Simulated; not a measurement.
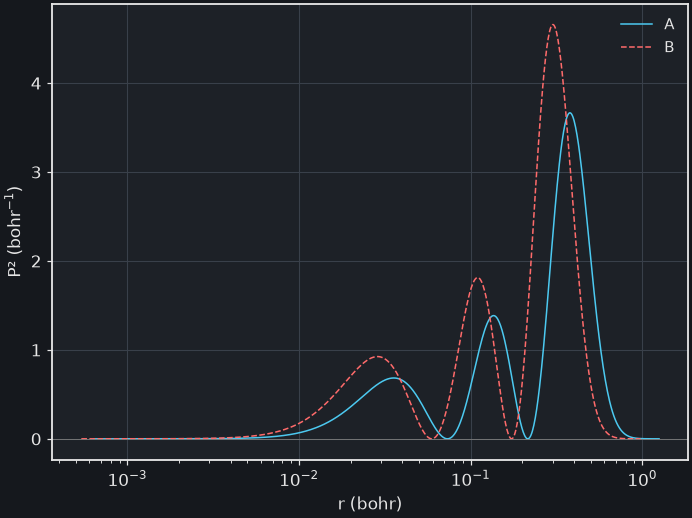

Two nuclei with the same 41 electrons, [Kr] 4d5 (high spin), were computed: Au³⁸⁺; Np⁵²⁺. All numbers are computed, not measured: scalar-relativistic Kohn-Sham, PBE, spin-polarised, spherical densities, finite nucleus (the in-house radial solver).

The plot shows P² of the 4p up orbital in both runs (large components where relativistic).

Question: Which curve belongs to which run?

Answer: A is Au³⁸⁺ (⟨r⟩ = 0.388 bohr, eigenvalue −1982 eV); B is Np⁵²⁺ (⟨r⟩ = 0.306 bohr, eigenvalue −3400 eV). The larger nuclear charge pulls the orbital in.

Of two timed runs behind this, the shorter took 0.18 s of wall time and the longer 0.19 s, on one thread (processor not recorded).
